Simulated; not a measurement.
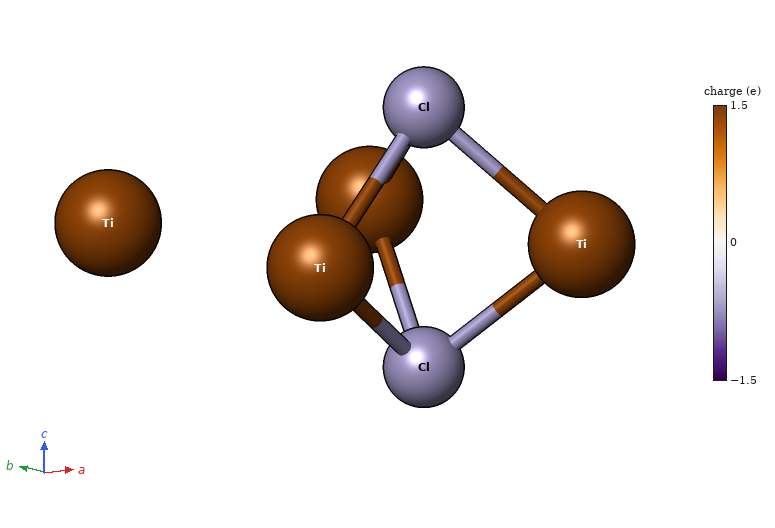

Structure drawing (ball-and-stick), viewed from the side at a slight tilt. The cell isn't outlined and the vacuum is left out. The atoms of this TiCl$_{2}$ cell are coloured by their Bader charge.

The calculation: DFT r2SCAN, scalar-relativistic, plane waves, PAW, with plane waves to 500 eV, 9×9×1 k-mesh, Gaussian smearing of 0.02 eV, no spin polarisation.

**Describe the charge distribution among the elements.**

Most positive: Ti; most negative: Cl. Charges: about Ti +1.4 e; Cl -0.7 e.

Its origin is a structure type filled with these elements by a generator (whether the compound takes this form wasn't checked). Earlier steps of the study may have refined or changed the cell and positions. It went into a calculation with the program.

Cost: the r2SCAN single point behind this (3 atoms in its input) took 71 s of wall time on one thread of Arm Neoverse V2, with a peak memory of 0.91 GiB. The host was shared, so the time is rough. The program was a development build.
